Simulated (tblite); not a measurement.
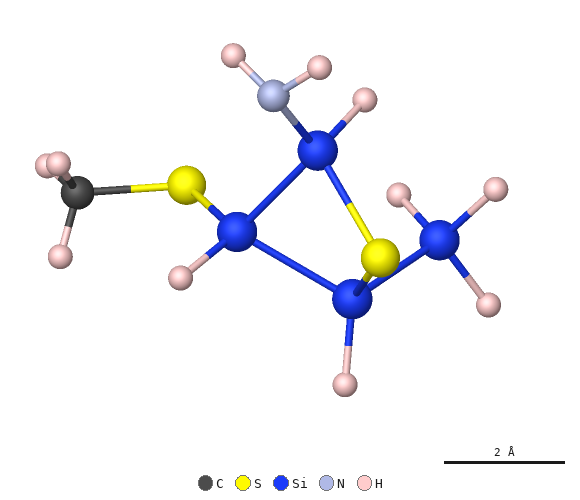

Starting structure of CH$_{11}$NS$_{2}$Si$_{4}$. A ball-and-stick model, seen from a free direction.

The calculation used tblite, GFN2-xTB geometry optimisation, gas phase.

```xyz
19

C     3.0021   -1.8681    0.6089
S     1.3045   -1.2936    1.0086
Si    0.4942   -0.3988   -0.7149
Si   -0.2015    1.7192   -0.5127
N     0.9535    2.9672   -0.9612
S    -1.6748    1.2109   -2.0099
Si   -1.7071   -0.7189   -1.0463
Si   -2.9548   -0.4983    0.8093
H     2.9421   -2.6798   -0.1446
H     3.5039   -2.3056    1.5053
H     3.5797   -1.0142    0.1880
H     1.2492   -0.6906   -1.9405
H    -0.8006    1.9342    0.8332
H     0.4442    3.8838   -0.9502
H     1.7451    2.9538   -0.3018
H    -2.0604   -1.8364   -1.8957
H    -3.4757    0.8847    0.9162
H    -2.2128   -0.8886    2.0067
H    -4.1406   -1.3517    0.6092
```

Question: Predict the outcome.

Answer: The energy falls by 1.030 eV in 205 geometry steps. The largest moves after the best rigid fit, 1.69 Å, are those of S6 and H13. Largest moves by element: S 1.69 Å, H 1.68 Å, Si 0.77 Å, N 0.72 Å, C 0.36 Å. Among the contacts that change: Si3–Si7 2.249 → 2.350 Å, Si3–Si4 2.238 → 2.333 Å, Si7–Si8 2.247 → 2.322 Å, S2–Si3 2.104 → 2.166 Å. Among the angles between lasting bonds that change: Si3–Si4–H13 110.1° → 125.5°, S6–Si7–H16 115.6° → 102.3°, Si7–Si3–H12 110.6° → 123.4°. Among other motions, torsion angles change about Si7–Si8 by about 45°, S2–Si3 by about 45°, Si4–S6 by about 40°.

Final geometry:

```xyz
19

C     2.8351   -1.6092    0.8022
S     1.0360   -1.8373    0.8675
Si    0.4480   -0.4515   -0.6904
Si    0.5062    1.8347   -0.2277
N     1.1619    2.6657   -1.5818
S    -1.6542    1.9461   -0.4882
Si   -1.8901   -0.2287   -0.7606
Si   -3.3799   -1.0991    0.7930
H     3.1980   -1.8530   -0.1921
H     3.2659   -2.2879    1.5309
H     3.0827   -0.5825    1.0573
H     1.2557   -0.9025   -1.8393
H     0.7883    2.4308    1.0818
H     0.6631    3.4654   -1.9387
H     2.1552    2.8104   -1.6569
H    -2.3546   -0.3220   -2.1512
H    -4.4653   -0.1858    1.1527
H    -2.6782   -1.4754    2.0209
H    -3.9835   -2.3092    0.2282
```

The end point in the same view:

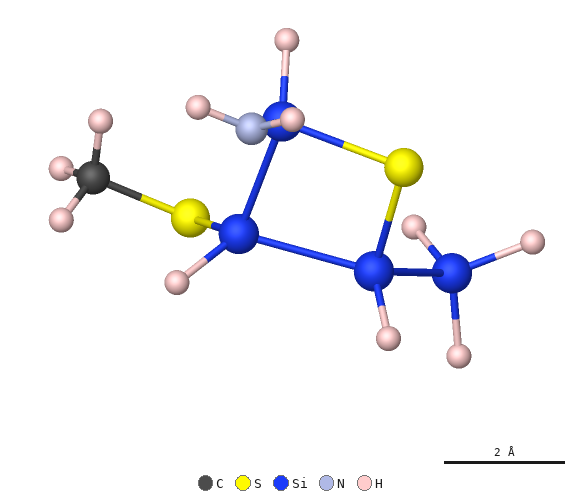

Time and hardware: the GFN2-xTB geometry optimisation behind this (19 atoms in its input) needed 3.1 s on one thread of Arm Neoverse V1, with a peak memory of 0.18 GiB. The host was shared with other jobs.
